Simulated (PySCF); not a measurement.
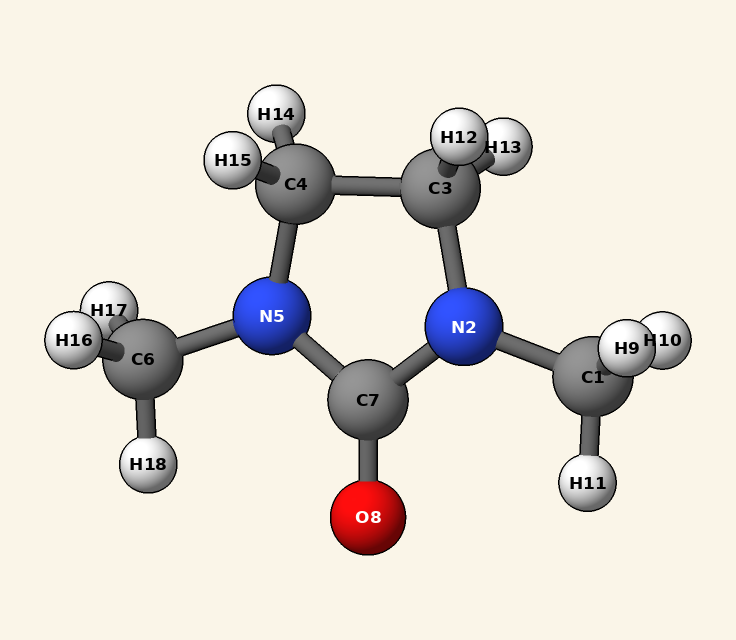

The computed structure is the end point of a GFN2-xTB optimisation. No frequency run is at hand to confirm it as a minimum. Level of theory: GIAO PBE0/pcSseg-1 NMR shielding, non-relativistic, gas phase (PySCF 2.14.0). Principal shieldings σ11 ≤ σ22 ≤ σ33, span Ω = σ33 − σ11, skew κ = 3(σiso − σ22)/Ω.

Question: Which C atom has the most anisotropic shielding?

Answer: C7, with a span of 123 ppm.

Give the shielding tensors of the C atoms.

```tsv
atom	σ11	σ22	σ33	σiso	Ω	κ
C1, C6	127.6	148.5	187.4	154.5	59.8	0.30
C3, C4	120.3	129.4	168.8	139.5	48.5	0.62
C7	−55.7	64.6	67.2	25.3	122.8	−0.96
```

Shieldings and span in ppm.

The PBE0/pcSseg-1 NMR shielding run behind this (18 atoms in its input) took 21 s (wall time) on one thread of Arm Neoverse V2, with a peak memory of 0.84 GiB. The host was shared with other jobs, which can slow a run.
